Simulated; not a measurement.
## Run report: GeBH$_{3}$Cl, single-point calculation

System: GeBH$_{3}$Cl, multiplicity 2.
Method: wB97M-V/def2-SVP, UKS.

The geometry was optimised with B3LYP/def2-SVP.

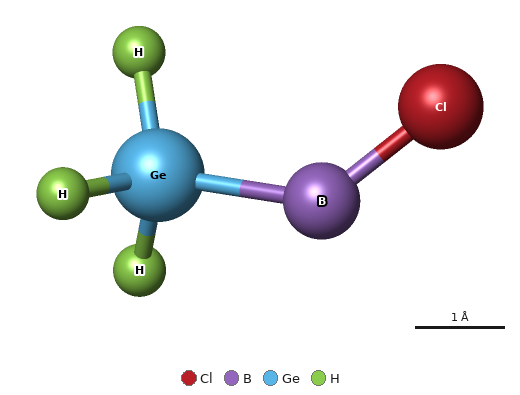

The structure as given in the input (ball-and-stick view, seen at a tilt). Sticks mark near contacts. Bond lengths as drawn: B–Cl 1.73 Å, B–Ge 2.07 Å and Ge–H 1.54 to 1.55 Å.

## Input file
```yaml
crystal:
  periodic: [false, false, false]
  atoms:
    - {symbol: Cl, position_ang: [1.714609, -1.573747, 1.261153]}
    - {symbol: B, position_ang: [0.271421, -0.983317, 0.517162]}
    - {symbol: Ge, position_ang: [-0.104641, 0.824639, -0.417621]}
    - {symbol: H, position_ang: [-0.560565, 0.537816, -1.864426]}
    - {symbol: H, position_ang: [-1.273538, 1.515819, 0.316885]}
    - {symbol: H, position_ang: [1.096515, 1.802591, -0.463453]}
basis:
  gaussian: {orbitals: def2-SVP}
total_charge: 0
magnetization: {spin_polarized: true, initial_magnetization: 1}
hamiltonian: {xc: {name: wB97M-V}}
```

Launched with:
```bash
dft run input.yaml --threads 1 --pin off --max-ram 3480MiB --events-out events.jsonl --progress --plain --runs-dir runs
```

## Log
```
Functional definition: wB97M-V
  name "wB97M-V"
  parameter omega = 0.3/bohr
  parameter cx = 0.15
  parameter cx01 = 1.007
  parameter cx10 = 0.259
  parameter css00 = 0.443
  parameter css04 = -1.437
  parameter css10 = -4.535
  parameter css20 = -3.390
  parameter css43 = 4.278
  parameter cos00 = 1.000
  parameter cos10 = 1.358
  parameter cos20 = 2.924
  parameter cos21 = -8.812
  parameter cos60 = -1.390
  parameter cos61 = 9.142
  parameter b = 6.0
  parameter c = 0.01
  gx(w, u) = 1 - cx + cx01*u + cx10*w
  gss(w, u) = css00 + css04*u^4 + css10*w + css20*w^2 + css43*w^4*u^3
  gos(w, u) = cos00 + cos10*w + (cos20 + cos21*u)*w^2 + (cos60 + cos61*u)*w^6
  exchange = spin_sum(e_x_unif_sr(omega)*gx(b97_w, b97_u_x)) + cx*exact_x_sr(omega) + exact_x_lr(omega)
  correlation = spin_sum(e_c_pw_mod_same_spin*gss(b97_w, b97_u_same))
      + integral(e_c_pw_mod_opposite_spin*gos(b97_w_opposite, b97_u_opposite)) + vv10(b, c)
773 factors; integrals over basis functions are off by at most 1.3e-3 eV
221 factors; integrals over basis functions are off by at most 6.9e-6 eV
mean field evaluation 1: about -69747.9291 eV, gradient 1.0e1 eV
mean field evaluation 2: about -69748.3196 eV, gradient 7.7e0 eV
mean field evaluation 4: about -69748.5165 eV, gradient 4.0e-1 eV
mean field evaluation 8: about -69748.5530 eV, gradient 6.6e-2 eV
mean field evaluation 16: about -69748.5531 eV, gradient 9.4e-5 eV
mean field -69748.55312245 eV, -2563.2120499826 hartree, gradient 6.4e-5 eV, S^2 0.752255; 2 other end points of the search recorded, 0 dependent functions left out
reference -69748.55315870 eV, -2563.2120513150 hartree; 29, 28 occupied and 50, 51 virtual orbitals, 773 factors
Total energy: -69748.55315870 eV, -2563.2120513150 hartree
```

## Summary

- outcome: converged
- total energy: −2563.212051 hartree
- basis functions: 79
- ⟨S²⟩: 0.752
- SCF solution under orbital rotations: stable
- hardware: 1 thread of Arm Neoverse V1, 24 GiB of memory available, shared host
- wall time: 23 s
- peak memory: 0.34 GiB
